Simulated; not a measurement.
## Single-point calculation, with input and output: TiSi

The run: single-point calculation of TiSi (Pm-3m, 2 atoms in the cell). Method and program: DFT, PBE, plane waves, norm-conserving potentials, no spin polarisation.

Figures and captions count atoms from 1; the log counts them from 0 in places.

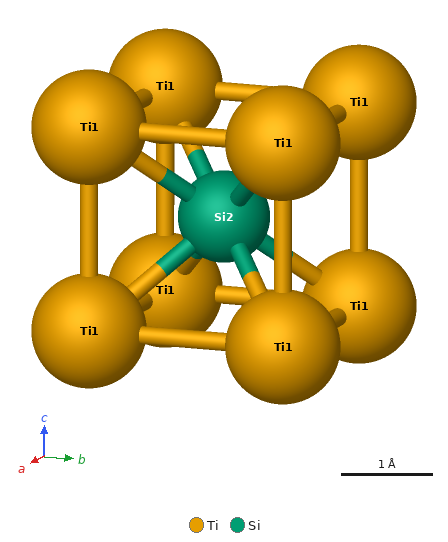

Figure 1. The structure as given in the input (ball-and-stick view of the cell of the calculation, seen slightly off an axis; atoms are numbered from 1 in the order of the input). An atom can appear more than once, as a periodic image. Near neighbours in the periodic cell (some may lie outside the picture): Ti has 8 Si at 1.99 Å and 6 Ti at 2.29 Å; Si has 6 Si at 2.29 Å and 8 Ti at 1.99 Å.

### Results in brief

| quantity | value |
| --- | --- |
| outcome | converged |
| space group (tolerance 0.01 Å) | Pm-3m (221) |
| electrons treated | 16 |
| free energy | −1713.3653 eV |
| Fermi energy | 33.311 eV |
| pressure | 639.18 GPa |
| largest force (length of the vector) | under 0.001 eV/Å |
| hardware | 1 thread of Arm Neoverse V2, 112 GiB of memory available, shared host |
| wall time | 5.5 s |
| peak memory | 0.35 GiB |

Settings chosen away from the usual ones: basis.ecutrho_ratio = 9, scf.convergence.dr2_threshold = 1e-06, hamiltonian.pseudopotentials = {"kind": "nc", "accuracy": "standard"}. Warnings of the run: the SCF threshold is loose for the printed forces; the SCF threshold is looser than advised for the printed stress. The cell is under a pressure of 639 GPa at this level, so it is not at its equilibrium volume.

### Input file
```yaml
crystal:
  lattice:
    - [2.2945859398, 0.0, 0.0]
    - [0.0, 2.2945859398, 0.0]
    - [0.0, 0.0, 2.2945859398]
  atoms:
    - { symbol: Ti, position: [0.0, 0.0, 0.0] }
    - { symbol: Si, position: [0.5, 0.5, 0.5] }
kpoints:
  mp_grid: { grid: [14, 14, 14] }
  band_path:
    path:
      - [0.0, 0.0, 0.0]
      - [0.0, 0.5, 0.0]
      - [0.5, 0.5, 0.0]
      - [0.0, 0.0, 0.0]
      - [0.5, 0.5, 0.5]
      - [0.0, 0.5, 0.0]
      - [0.5, 0.5, 0.5]
      - [0.5, 0.5, 0.0]
    npoints: 8
scf:
  occupations: { method: fermi_dirac, width: 0.05 }
  convergence: { dr2_threshold: 1.0e-06 }
hamiltonian:
  xc: pbe
  pseudopotentials: { kind: nc, accuracy: standard }
output:
  forces: true
  stress: true
  eigenvalues: true
  populations: true
  write_density: true
  write_potential: true
  elf: true
  volumetric_format: npy
basis:
  ecutrho_ratio: 9
```

Launch command:
```bash
dft run input.yaml --threads 1 --pin off --max-ram 2048MiB --backend cpu --events-out ev --progress --plain --runs-dir out
```

### The program's output
```
Warning: scf.convergence.dr2_threshold = 1e-6 eV is looser than this run's default, which is 1e-7 eV or tighter. The error in the forces grows as the threshold's square root, so leave the key out unless less accurate forces are enough
Warning: output.stress: scf.convergence.dr2_threshold = 1e-6 eV is looser than the 2e-10 eV advised for a printed stress (1e-10 eV for each atom of the cell: 2). What an SCF threshold leaves in a stress goes as its square root, and in the free energy as the threshold itself, and one threshold admits the most on a small cell: of the crystals measured, under no hybrid functional and no lock of the moments, on runs that ended without the residual-converged pass, on stresses that held no estimate of that error, the worst erred by over 100 MPa in a component at 1e-7 eV an atom and by under 5 at 1e-10. Set scf.convergence.dr2_threshold to 2e-10 eV or tighter. The threshold is an SCF's pass mark: one that does not reach it within its budget of iterations ends unconverged, or closes short of it on a stop that the run arms, and scf.convergence.dr2_threshold's page says what that costs each kind of run
Engine: dft, aarch64-unknown-linux-gnu
Pseudopotentials: kind: nc
Pseudopotential: Ti, nc, valence charge 12, recommended cutoff 1142.878222 eV (normal), Ti.nc.paw (PseudoDojo's, or run here from an input of PseudoDojo's; its table is named by hamiltonian.pseudopotentials.accuracy)
Pseudopotential: Si, nc, valence charge 4, recommended cutoff 489.804952 eV (normal), Si.nc.paw (PseudoDojo's, or run here from an input of PseudoDojo's; its table is named by hamiltonian.pseudopotentials.accuracy)
Functional definition: PBE
  parameter kappa = 0.804
  parameter beta = 0.06672455060314922
  exchange = pbe_x(kappa = kappa, mu = beta*pi^2/3)
  correlation = pbe_c(beta = beta)
Crystal: 2 atoms, lattice volume = 12.081 Å³
Basis set: ecut = 1142.878222 eV, 1045 PW (Γ), exchange–correlation on 80×80×80 points (8 copies of the dense FFT grid, shifted against one another)
Bands: 12, of which v1, the nominal top of the filled ones, is band 8 counted from 1 (7 counted from 0)
Symmetry: 48 space group operations
Space group: Pm-3m (ITA 221), of the structure as read, at distance tolerance 2.3e-5 Å
k-points: 120 of 2744
Non-local potential: Ti, projectors of the file, l = 0: 2, l = 1: 2, l = 2: 2
Non-local potential: Si, projectors of the file, l = 0: 2, l = 1: 2, l = 2: 2
Initial density: superposition of atomic densities (chi_scale 0.1, normalization cell, long waves kept (reshape's long-wave potential 0.00 eV rms))
Initial wavefunctions: pseudopotential atomic-orbital guess
Functional: x = pbe(κ = 0.804, μ = 0.2195149727645171), c = pbe(β = 0.06672455060314922)
SCF iter   1: F=—  HF=-1713.545072 eV  |F-HF|=—  |Δ(HF+E_count)|=         —  Δρ=7.26e-2  dr2=3.79e-1  ethr=3.10e-3  ⟨swp⟩=5.8  Hψ=9160  notcnv=0
preconditioner: auto → none  [metal: Δε(μ)=0.042 eV  Ē_g=23.154 eV  σ=0.050 eV  W_gap=0.21  n_scr=6 (ndim 8)  ℏωp=40.0 eV  f_vac=0.000  D(μ)=0.90/eV (n_scr^D=6)  sad-step TF]
SCF iter   2: F=—  HF=-1713.437003 eV  |F-HF|=—  |Δ(HF+E_count)|=   1.08e-1  Δρ=4.42e-2  dr2=1.44e-1  ethr=2.37e-3  ⟨swp⟩=1.6  Hψ=2541  notcnv=0  defer=10
SCF iter   3: F=—  HF=-1713.367890 eV  |F-HF|=—  |Δ(HF+E_count)|=   6.91e-2  Δρ=8.63e-3  dr2=7.33e-3  ethr=9.02e-4  ⟨swp⟩=2.6  Hψ=2379  notcnv=0  defer=19
SCF iter   4: F=—  HF=-1713.365315 eV  |F-HF|=—  |Δ(HF+E_count)|=   2.58e-3  Δρ=2.76e-3  dr2=1.95e-4  ethr=4.58e-5  ⟨swp⟩=2.1  Hψ=2877  notcnv=0  defer=21
SCF iter   5: F=—  HF=-1713.365262 eV  |F-HF|=—  |Δ(HF+E_count)|=   5.29e-5  Δρ=2.39e-4  dr2=1.57e-6  ethr=1.22e-6  ⟨swp⟩=2.2  Hψ=1757  notcnv=0  defer=21
SCF iter   6: F=-1713.365262 eV  HF=-1713.365262 eV  |F-HF|=8.46e-10  |Δ(HF+E_count)|=   3.23e-7  Δρ=1.84e-5  dr2=7.20e-9  ethr=6.25e-9  ⟨swp⟩=11.6  Hψ=11429  notcnv=0
SCF 1 converged in 6 iterations: F = -1713.365262 eV  dr2 = 7.20e-9
```

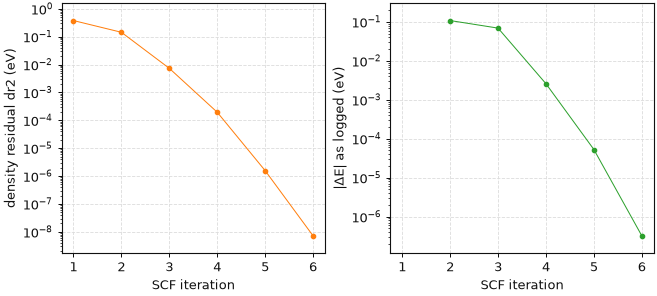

Figure 2. Convergence of the self-consistent field: density residual dr2 and size of the energy change against the SCF iteration. The residual falls at every step.

```
NSCF: frozen V_eff on 57 k-points
SCF converged after 6 iterations
Free energy (F): -1713.365262 eV
Harris-Foulkes:  -1713.365262 eV  (|F-HF|=8.46e-10)
Internal energy: -1713.357189 eV  (E = F + TS)
E sigma→0 (E₀):  -1713.361225 eV
Entropy (-TS):   -0.008073 eV (-4.036 meV/atom)
Fermi energy:    33.311159 eV
--- Per-component energies (eV) ---
  E_band       = 180.674571
  E_kinetic    = 794.756411
  E_local      = -821.920010  (includes V_loc(G=0)·N_el)
  E_nonlocal   = 22.358108
  E_hartree    = 267.519176
  E_xc         = -310.074995
  E_vxc        = -349.559378  (∫ρ·V_xc dr)
  E_ewald      = -1665.995880
  E_smearing   = -0.008073  (= −TS)
  E_closure    = 0.000000  (closes the sum)
  Σ components = -1713.365262   (vs F -1713.365262, Δ=0.00e0)
--- Forces (eV/Å), atoms counted from 1 ---
  atom   1  Ti    -0.00000000     0.00000000    -0.00000000
  atom   2  Si     0.00000000     0.00000000     0.00000000
  max |Σ_I F_I| component: 9.86e-31 eV/Å
--- Stress (GPa, compression-positive) ---
      639.175698       0.000000       0.000000
        0.000000     639.175698       0.000000
        0.000000       0.000000     639.175698
  P = ⅓ Tr σ = 639.1757 GPa (6391.757 kbar)
--- Band table (eV; the first three rows and the last of 120) ---
  k-point 0: bands = ["-23.0280", "2.1503", "2.1503", "2.1503", "18.6130", "26.4224", "26.4224", "37.5576", "37.5576", "37.5576", "42.4449", "42.4449"]
  k-point 1: bands = ["-22.9934", "1.9152", "2.1685", "2.1685", "18.8451", "26.5352", "26.6050", "37.0132", "37.0132", "37.6096", "41.9941", "42.9848"]
  k-point 2: bands = ["-22.8951", "1.2877", "2.2200", "2.2200", "19.4767", "26.8682", "27.0751", "35.8518", "35.8518", "37.7584", "41.1083", "44.1425"]
  k-point 119: bands = ["-21.0044", "-0.1465", "-0.1465", "-0.1465", "23.1489", "23.1489", "23.1489", "35.9952", "41.8875", "41.8875", "42.6484", "42.6484"]
--- Löwdin populations: 2 sites ---
  site symbol       q [e]
     0     Ti     12.7144
     1     Si      3.0769
  spilling = 0.013039 (of n_electrons = 16.000000)
```

### File v_z.tsv
```
# z_ang	v_es[eV]	v_tot[eV]
# format = dft-planar-average/11
# xc	pbe
# density_cutoff_ev	10285.903998
# datasets	Ti=:simpson_from_first_knot	Si=:simpson_from_first_knot
# lattice	2.294585940	0.000000000	0.000000000
# lattice	0.000000000	2.294585940	0.000000000
# lattice	0.000000000	0.000000000	2.294585940
# sites	2
# site	22	0.000000000	0.000000000	0.000000000
# site	14	1.147292970	1.147292970	1.147292970
0.000000	-3.008633e0	-2.219607e1
0.057365	-2.679333e0	-2.180894e1
0.114729	-1.717943e0	-2.067964e1
0.172094	-2.009626e-1	-1.890282e1
0.229459	1.746920e0	-1.662759e1
0.286823	3.953028e0	-1.404291e1
0.344188	6.211996e0	-1.136092e1
0.401553	8.318536e0	-8.793241e0
0.458917	1.010263e1	-6.522117e0
0.516282	1.145548e1	-4.680618e0
0.573646	1.234158e1	-3.339874e0
0.631011	1.279320e1	-2.502455e0
0.688376	1.289012e1	-2.110786e0
0.745740	1.273002e1	-2.073250e0
0.803105	1.240456e1	-2.290922e0
0.860470	1.199273e1	-2.668308e0
0.917834	1.156220e1	-3.115364e0
0.975199	1.116868e1	-3.550591e0
1.032564	1.085555e1	-3.905798e0
1.089928	1.065459e1	-4.133875e0
1.147293	1.058536e1	-4.211915e0
1.204658	1.065459e1	-4.133875e0
1.262022	1.085555e1	-3.905798e0
1.319387	1.116868e1	-3.550591e0
1.376752	1.156220e1	-3.115364e0
1.434116	1.199273e1	-2.668308e0
1.491481	1.240456e1	-2.290922e0
1.548846	1.273002e1	-2.073250e0
1.606210	1.289012e1	-2.110786e0
1.663575	1.279320e1	-2.502455e0
1.720939	1.234158e1	-3.339874e0
1.778304	1.145548e1	-4.680618e0
1.835669	1.010263e1	-6.522117e0
1.893033	8.318536e0	-8.793241e0
1.950398	6.211996e0	-1.136092e1
2.007763	3.953028e0	-1.404291e1
2.065127	1.746920e0	-1.662759e1
2.122492	-2.009626e-1	-1.890282e1
2.179857	-1.717943e0	-2.067964e1
2.237221	-2.679333e0	-2.180894e1
```
